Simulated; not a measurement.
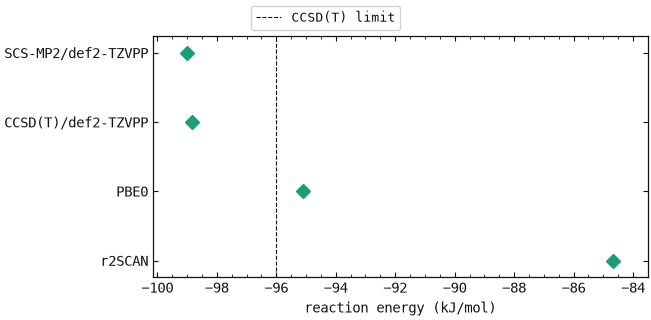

Electronic reaction energy of CHClF₂O (OC(F)(F)Cl) + H₂ ([H][H]) → CH₂F₂O (OC(F)F) + HCl (Cl) (SMILES in brackets) at several levels (functionals in def2-TZVPP unless a basis is named), isolated molecules at PBE0-D4 triple-zeta geometries, minima by their frequencies, no zero-point or thermal terms. The line is frozen-core CCSD(T) at the basis limit (MP2 extrapolated from triple and quadruple zeta, plus CCSD(T) less MP2 in a smaller set). The distance of SCS-MP2/def2-TZVPP and CCSD(T)/def2-TZVPP to the limit includes basis error.

### What range do the values span, the line included?

From −99.0 kJ/mol (SCS-MP2/def2-TZVPP) to −84.7 kJ/mol (r2SCAN).

### Give the values.

```
             level  kJ/mol  less CCSD(T) limit
SCS-MP2/def2-TZVPP   −99.0                −3.0
CCSD(T)/def2-TZVPP   −98.8                −2.8
              PBE0   −95.1                 0.9
            r2SCAN   −84.7                11.4
     CCSD(T) limit   −96.0                 0.0
```
